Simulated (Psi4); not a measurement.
Run report: BH₄ (charge −1), frequency calculation (part 1 of 3)

The run: frequency calculation of BH₄, charge −1. Method and program: SVWN-RPA/6-31G*, RKS (Psi4 1.11).

The geometry was optimised with SVWN-RPA/6-31G*.

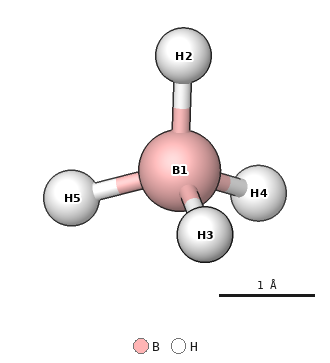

**Figure 1.** The structure as given in the input (ball-and-stick view, seen at a tilt; atoms are numbered from 1 in the order of the input). Bond lengths as drawn: B–H 1.24 Å.

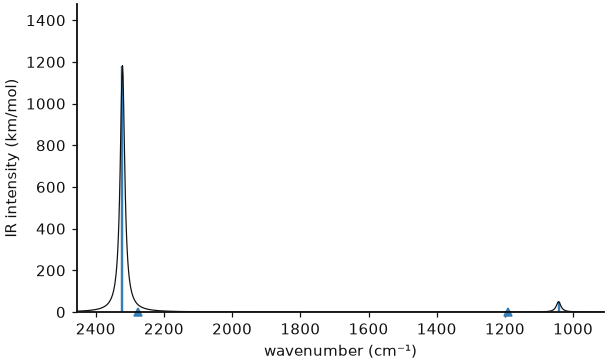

**Figure 2.** Harmonic infrared spectrum, unscaled: sticks (degenerate modes added up, dark ones marked on the axis) with a Lorentzian envelope of 16 cm⁻¹ full width, scaled to the tallest stick. 9 modes from 1042 to 2322 cm⁻¹, none imaginary. The strongest line is at 2322 cm⁻¹ (1182 km/mol). All modes, in cm⁻¹ (km/mol): 1042 (16.8), 1043 (16.8), 1043 (16.8), 1190 (0.0), 1190 (0.0), 2277 (0.0), 2322 (394), 2322 (394), 2322 (394).

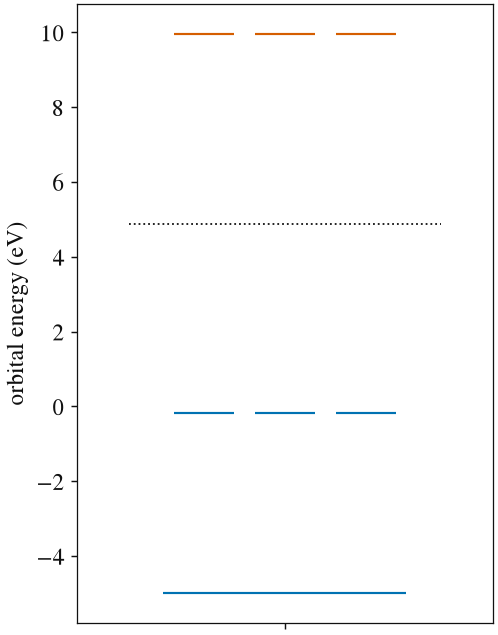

**Figure 3.** Orbital energies near the frontier; the dotted line parts filled from empty levels, and levels within 0.02 eV of each other stand side by side. Highest filled −0.18 eV, lowest empty 9.95 eV, 10.13 eV apart.

These pictures come from the run below.

## The input (input.in)
```
memory 1600 mb

molecule molecule1 {
  -1 1
  B      0.00010960     0.00025322    -0.00017008
  H      1.30663223     1.90473055     0.41590793
  H      1.38788101    -1.88788742    -0.12818390
  H     -1.14727730     0.26665547    -2.02988522
  H     -1.54654997    -0.28305263     1.74195332
  units au
  symmetry c1
}

set {
  t 298.15
  rotational_symmetry_number 12
}

energy_value = frequencies("svwn/6-31G*")
```

Launch command:
```bash
psi4 -i input.in -o input.out -n 1
```

## What the program printed
```
Psi4 1.11 release

gradient() will perform analytic gradient computation.

   => Loading Basis Set <=

    Name: 6-31G*
    Role: ORBITAL
    Keyword: BASIS

         ---------------------------------------------------------
                                   SCF
                              RKS Reference
                        1 Threads,   1525 MiB Core
         ---------------------------------------------------------

  ==> Geometry <==

    Molecular point group: c1
    Full point group: C1

    Geometry (in Bohr), charge = -1, multiplicity = 1:

       Center              X                  Y                   Z               Mass
    ------------   -----------------  -----------------  -----------------  -----------------
         B           -0.000016588909     0.000037986907    -0.000031657431    11.009305360000
         H            1.306506041091     1.904515316907     0.416046352569     1.007825032230
         H            1.387754821091    -1.888102653093    -0.128045477431     1.007825032230
         H           -1.147403488909     0.266440236907    -2.029746797431     1.007825032230
         H           -1.546676158909    -0.283267863093     1.742091742569     1.007825032230

  Running in c1 symmetry.

  Rotational constants: A =      4.06761  B =      4.06737  C =      4.06681 [cm^-1]
  Rotational constants: A = 121943.97746  B = 121936.82387  C = 121919.91944 [MHz]
  Nuclear repulsion =   10.088046297589631

  Charge       = -1
  Multiplicity = 1
  Electrons    = 10
  Nalpha       = 5
  Nbeta        = 5

  ==> Algorithm <==

  SCF Algorithm Type is DF.
  DIIS enabled.
  MOM disabled.
  Fractional occupation disabled.
  Guess Type is SAD.
  Energy threshold   = 1.00e-08
  Density threshold  = 1.00e-08
  Integral threshold = 1.00e-12

  ==> Primary Basis <==

  Basis Set: 6-31G*
    Blend: 6-31G*
    Number of shells: 14
    Number of basis functions: 23
    Number of Cartesian functions: 23
    Spherical Harmonics?: false
    Max angular momentum: 2

  ==> DFT Potential <==

   => LibXC <=

    Version 7.1.2

   => Composite Functional: SVWN <=

    Slater exchange
    Vosko, Wilk & Nusair (VWN5_RPA)

    Deriv               =              1
    GGA                 =          FALSE
    Meta                =          FALSE

    Exchange Hybrid     =          FALSE
    MP2 Hybrid          =          FALSE

   => Exchange Functionals <=

    1.0000         XC_LDA_X

   => Correlation Functionals <=

    1.0000   XC_LDA_C_VWN_RPA

   => LibXC Density Thresholds  <==

    XC_LDA_C_VWN_RPA:  1.00E-15
    XC_LDA_X:  1.00E-15

   => Molecular Quadrature <=

    Radial Scheme          =       TREUTLER
    Pruning Scheme         =           NONE
    Nuclear Scheme         =       TREUTLER

    Blocking Scheme        =         OCTREE
    BS radius alpha        =              1
    Pruning alpha          =              1
    Radial Points          =             75
    Spherical Points       =            302
    Total Points           =         109253
    Total Blocks           =            873
    Max Points             =            256
    Max Functions          =             23
    Weights Tolerance      =       1.00E-15

   => Loading Basis Set <=

    Name: (6-31G* AUX)
    Role: JKFIT
    Keyword: DF_BASIS_SCF

  ==> Integral Setup <==

  DFHelper Memory: AOs need 0.001 GiB; user supplied 1.099 GiB.
  SCF_SUBTYPE=INCORE selected. In-core MEM_DF algorithm will be used.
  Using in-core AOs.

  ==> MemDFJK: Density-Fitted J/K Matrices <==

    J tasked:                   Yes
    K tasked:                    No
    wK tasked:                   No
    Memory [MiB]:              1125
    Algorithm:                 Core
    Schwarz Cutoff:           1E-12
    Mask sparsity (%):       0.0000
    Fitting Condition:        1E-10

   => Auxiliary Basis Set <=

  Basis Set: (6-31G* AUX)
    Blend: CC-PVDZ-JKFIT
    Number of shells: 60
    Number of basis functions: 181
    Number of Cartesian functions: 181
    Spherical Harmonics?: false
    Max angular momentum: 3

  Cached 100.0% of DFT collocation blocks in 0.018 [GiB].

  Minimum eigenvalue in the overlap matrix is 1.3351441776E-02.
  Reciprocal condition number of the overlap matrix is 2.4723112263E-03.
    Using symmetric orthogonalization.

  ==> Pre-Iterations <==

  SCF Guess: Superposition of Atomic Densities via on-the-fly atomic UHF (no occupation information).

   -------------------------
    Irrep   Nso     Nmo
   -------------------------
     A         23      23
   -------------------------
    Total      23      23
   -------------------------

  ==> Iterations <==

                           Total Energy        Delta E     RMS |[F,P]|

   @DF-RKS iter SAD:   -26.60702043897469   -2.66070e+01   0.00000e+00
   @DF-RKS iter   1:   -26.79709236844940   -1.90072e-01   2.74447e-02 ADIIS/DIIS
   @DF-RKS iter   2:   -26.73442128599531    6.26711e-02   2.77025e-02 ADIIS/DIIS
   @DF-RKS iter   3:   -27.07734142572351   -3.42920e-01   5.31853e-04 ADIIS/DIIS
   @DF-RKS iter   4:   -27.07750010030983   -1.58675e-04   4.17053e-05 DIIS
   @DF-RKS iter   5:   -27.07750061463559   -5.14326e-07   8.97561e-06 DIIS
   @DF-RKS iter   6:   -27.07750065001570   -3.53801e-08   8.16003e-07 DIIS
   @DF-RKS iter   7:   -27.07750065031844   -3.02741e-10   3.79336e-08 DIIS
   @DF-RKS iter   8:   -27.07750065031894   -4.97380e-13   1.68933e-08 DIIS
   @DF-RKS iter   9:   -27.07750065031912   -1.88294e-13   9.44121e-11 DIIS
  Energy and wave function converged.

  ==> Post-Iterations <==

   Electrons on quadrature grid:
      Ntotal   =   10.0000000723 ; deviation = 7.232e-08

    Orbital Energies [Eh]
    ---------------------

    Doubly Occupied:

       1A     -6.113237     2A     -0.183810     3A     -0.006649
       4A     -0.006637     5A     -0.006607

    Virtual:

       6A      0.365548     7A      0.365576     8A      0.365582
       9A      0.386690    10A      0.614690    11A      0.614692
      12A      0.614704    13A      0.903376    14A      1.096197
      15A      1.096256    16A      1.096272    17A      1.190711
      18A      1.489137    19A      1.489150    20A      1.994083
      21A      1.994118    22A      1.994167    23A      3.692115

    Final Occupation by Irrep:
              A
    DOCC [     5 ]
    NA   [     5 ]
    NB   [     5 ]

  @DF-RKS Final Energy:   -27.07750065031912

   => Energetics <=

    Nuclear Repulsion Energy =             10.0880462975896315
    One-Electron Energy =                 -57.8276635102399155
    Two-Electron Energy =                  26.2199705980209288
    DFT Exchange-Correlation Energy =      -5.5578540356897657
    Empirical Dispersion Energy =           0.0000000000000000
    VV10 Nonlocal Energy =                  0.0000000000000000
    Total Energy =                        -27.0775006503191236

Computation Completed

Properties will be evaluated at   0.000000,   0.000000,   0.000000 [a0]

Properties computed using the SCF density matrix

 Multipole Moments:

 ------------------------------------------------------------------------------------
     Multipole            Electronic (a.u.)      Nuclear  (a.u.)        Total (a.u.)
 ------------------------------------------------------------------------------------

 L = 1.  Multiply by 2.5417464519 to convert [e a0] to [Debye]
 Dipole X            :         -0.0001072            0.0000983           -0.0000089
 Dipole Y            :          0.0002784           -0.0002250            0.0000533
 Dipole Z            :         -0.0002255            0.0001875           -0.0000380
 Magnitude           :                                                    0.0000661

 ------------------------------------------------------------------------------------

	total time  =          1 seconds =       0.02 minutes

         ------------------------------------------------------------
                                   SCF GRAD
         ------------------------------------------------------------

  ==> Geometry <==

    Molecular point group: c1
    Full point group: C1

    Geometry (in Bohr), charge = -1, multiplicity = 1:

       Center              X                  Y                   Z               Mass
    ------------   -----------------  -----------------  -----------------  -----------------
         B           -0.000016588909     0.000037986907    -0.000031657431    11.009305360000
         H            1.306506041091     1.904515316907     0.416046352569     1.007825032230
         H            1.387754821091    -1.888102653093    -0.128045477431     1.007825032230
         H           -1.147403488909     0.266440236907    -2.029746797431     1.007825032230
         H           -1.546676158909    -0.283267863093     1.742091742569     1.007825032230

  Nuclear repulsion =   10.088046297589631

  ==> Basis Set <==

  Basis Set: 6-31G*
    Blend: 6-31G*
    Number of shells: 14
    Number of basis functions: 23
    Number of Cartesian functions: 23
    Spherical Harmonics?: false
    Max angular momentum: 2

  ==> DFJKGrad: Density-Fitted SCF Gradients <==

    Gradient:                    1
    J tasked:                  Yes
    K tasked:                   No
    wK tasked:                  No
    Integrals threads:           1
    Memory [MiB]:             1144
    Schwarz Cutoff:          1E-12
    Fitting Condition:       1E-10

   => Auxiliary Basis Set <=

  Basis Set: (6-31G* AUX)
    Blend: CC-PVDZ-JKFIT
    Number of shells: 60
    Number of basis functions: 181
    Number of Cartesian functions: 181
    Spherical Harmonics?: false
    Max angular momentum: 3

  ==> DFT Potential <==

   => LibXC <=

    Version 7.1.2

   => Composite Functional: SVWN <=

    Slater exchange
    Vosko, Wilk & Nusair (VWN5_RPA)

    Deriv               =              1
    GGA                 =          FALSE
    Meta                =          FALSE

    Exchange Hybrid     =          FALSE
    MP2 Hybrid          =          FALSE

   => Exchange Functionals <=

    1.0000         XC_LDA_X

   => Correlation Functionals <=

    1.0000   XC_LDA_C_VWN_RPA

   => LibXC Density Thresholds  <==

    XC_LDA_C_VWN_RPA:  1.00E-15
    XC_LDA_X:  1.00E-15

   => Molecular Quadrature <=

    Radial Scheme          =       TREUTLER
    Pruning Scheme         =           NONE
    Nuclear Scheme         =       TREUTLER

    Blocking Scheme        =         OCTREE
    BS radius alpha        =              1
    Pruning alpha          =              1
    Radial Points          =             75
    Spherical Points       =            302
    Total Points           =         109253
    Total Blocks           =            873
    Max Points             =            256
    Max Functions          =             23
    Weights Tolerance      =       1.00E-15

  -Total Gradient:
     Atom            X                  Y                   Z
    ------   -----------------  -----------------  -----------------
       1       -0.000004260801     0.000020722961    -0.000017564084
       2       -0.000012452482    -0.000015546591     0.000001921399
       3       -0.000016659065     0.000005805203     0.000005677750
       4        0.000014297030    -0.000006714902     0.000008748964
       5        0.000019539405    -0.000005630502     0.000000520174

	total time  =          0 seconds =       0.00 minutes

  Based on options and gradient (rms=1.22E-05), recommend projecting translations and projecting rotations.
hessian() will perform analytic frequency computation.

   => Loading Basis Set <=

    Name: 6-31G*
    Role: ORBITAL
    Keyword: BASIS

         ---------------------------------------------------------
                                   SCF
                              RKS Reference
                        1 Threads,   1525 MiB Core
         ---------------------------------------------------------

  ==> Geometry <==

    Molecular point group: c1
    Full point group: C1

    Geometry (in Bohr), charge = -1, multiplicity = 1:

       Center              X                  Y                   Z               Mass
    ------------   -----------------  -----------------  -----------------  -----------------
         B           -0.000016588909     0.000037986907    -0.000031657431    11.009305360000
         H            1.306506041091     1.904515316907     0.416046352569     1.007825032230
         H            1.387754821091    -1.888102653093    -0.128045477431     1.007825032230
         H           -1.147403488909     0.266440236907    -2.029746797431     1.007825032230
         H           -1.546676158909    -0.283267863093     1.742091742569     1.007825032230

  Running in c1 symmetry.

  Rotational constants: A =      4.06761  B =      4.06737  C =      4.06681 [cm^-1]
  Rotational constants: A = 121943.97746  B = 121936.82387  C = 121919.91944 [MHz]
  Nuclear repulsion =   10.088046297589631

  Charge       = -1
  Multiplicity = 1
  Electrons    = 10
  Nalpha       = 5
  Nbeta        = 5

  ==> Algorithm <==

  SCF Algorithm Type is DF.
  DIIS enabled.
  MOM disabled.
  Fractional occupation disabled.
  Guess Type is SAD.
  Energy threshold   = 1.00e-08
  Density threshold  = 1.00e-08
  Integral threshold = 1.00e-12

  ==> Primary Basis <==

  Basis Set: 6-31G*
    Blend: 6-31G*
    Number of shells: 14
    Number of basis functions: 23
    Number of Cartesian functions: 23
    Spherical Harmonics?: false
    Max angular momentum: 2

  ==> DFT Potential <==

   => LibXC <=

    Version 7.1.2

   => Composite Functional: SVWN <=

    Slater exchange
    Vosko, Wilk & Nusair (VWN5_RPA)

    Deriv               =              1
    GGA                 =          FALSE
    Meta                =          FALSE

    Exchange Hybrid     =          FALSE
    MP2 Hybrid          =          FALSE

   => Exchange Functionals <=

    1.0000         XC_LDA_X

   => Correlation Functionals <=

    1.0000   XC_LDA_C_VWN_RPA

   => LibXC Density Thresholds  <==

    XC_LDA_C_VWN_RPA:  1.00E-15
    XC_LDA_X:  1.00E-15

   => Molecular Quadrature <=

    Radial Scheme          =       TREUTLER
    Pruning Scheme         =           NONE
    Nuclear Scheme         =       TREUTLER

    Blocking Scheme        =         OCTREE
    BS radius alpha        =              1
    Pruning alpha          =              1
    Radial Points          =             75
    Spherical Points       =            302
    Total Points           =         109253
    Total Blocks           =            873
    Max Points             =            256
    Max Functions          =             23
    Weights Tolerance      =       1.00E-15

   => Loading Basis Set <=

    Name: (6-31G* AUX)
    Role: JKFIT
    Keyword: DF_BASIS_SCF

  ==> Integral Setup <==

  DFHelper Memory: AOs need 0.001 GiB; user supplied 1.099 GiB.
  SCF_SUBTYPE=INCORE selected. In-core MEM_DF algorithm will be used.
  Using in-core AOs.

  ==> MemDFJK: Density-Fitted J/K Matrices <==

    J tasked:                   Yes
    K tasked:                    No
    wK tasked:                   No
    Memory [MiB]:              1125
    Algorithm:                 Core
    Schwarz Cutoff:           1E-12
    Mask sparsity (%):       0.0000
    Fitting Condition:        1E-10

   => Auxiliary Basis Set <=

  Basis Set: (6-31G* AUX)
    Blend: CC-PVDZ-JKFIT
    Number of shells: 60
    Number of basis functions: 181
    Number of Cartesian functions: 181
    Spherical Harmonics?: false
    Max angular momentum: 3

  Cached 100.0% of DFT collocation blocks in 0.018 [GiB].

  Minimum eigenvalue in the overlap matrix is 1.3351441776E-02.
  Reciprocal condition number of the overlap matrix is 2.4723112263E-03.
    Using symmetric orthogonalization.

  ==> Pre-Iterations <==

  SCF Guess: Superposition of Atomic Densities via on-the-fly atomic UHF (no occupation information).

   -------------------------
    Irrep   Nso     Nmo
   -------------------------
     A         23      23
   -------------------------
    Total      23      23
   -------------------------

  ==> Iterations <==

                           Total Energy        Delta E     RMS |[F,P]|
```

Time and hardware: the Psi4 run behind this (5 atoms in its input) needed 7.8 s of wall time on one thread of AMD EPYC 9R45 (Zen 5). The host was shared, so the time is rough.
